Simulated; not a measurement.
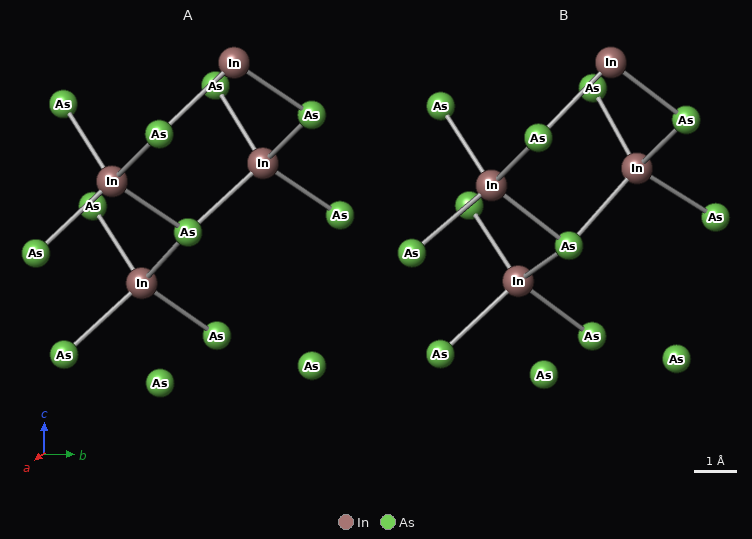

Two geometries of a defect cell of composition In31As31, drawn at one scale. One is the start of a relaxation, the other its converged end. A ball-and-stick model of the atoms within 5.0 Å of the atom that moves most (axes of the cell of the calculation (origin shifted)), seen slightly off an axis.

All numbers below come from DFT, PBEsol, PAW, plane waves. Settings: plane-wave cutoff 420 eV; k-point mesh 1 × 1 × 1; mesh shifted by (0.25, 0.25, 0.25); no spin polarisation; atoms relaxed in a fixed cell; force threshold 0.03 eV/Å; at most 80 steps.

Question: Which geometry has the lower energy?

Answer: Structure B is the relaxed one. After 4 geometry steps the energy has fallen by 0.753 eV per cell of the calculation. The largest force component goes from 0.6 to 0.0098 eV/Å. The atom that moves furthest is an As atom (0.37 Å along [1 1 −2]). By element the largest moves are As 0.37 Å, In 0.30 Å. The cell stays as it was. Among the contacts that change: As–In 2.586 → 2.642 Å, As–In 2.622 → 2.677 Å, As–In 2.608 → 2.652 Å, As–In 2.647 → 2.613 Å. Bond angles that change, for instance: As–In–As 108.2° → 117.8°, In–As–In 111.2° → 102.3°, As–In–As 109.7° → 117.6°.

Time and hardware: the PBEsol relaxation behind this (62 atoms in its input) took 6.5 s on one NVIDIA GB200 GPU, with 8 threads of Arm Neoverse V2. Command: `dft run in.yaml --threads 8 --pin off --max-ram 118750MiB --runs-dir r --events-out ev --progress --plain --backend cuda --devices 0, --max-vram 170GiB`. The host was shared, so the time is rough. The program was a development build.
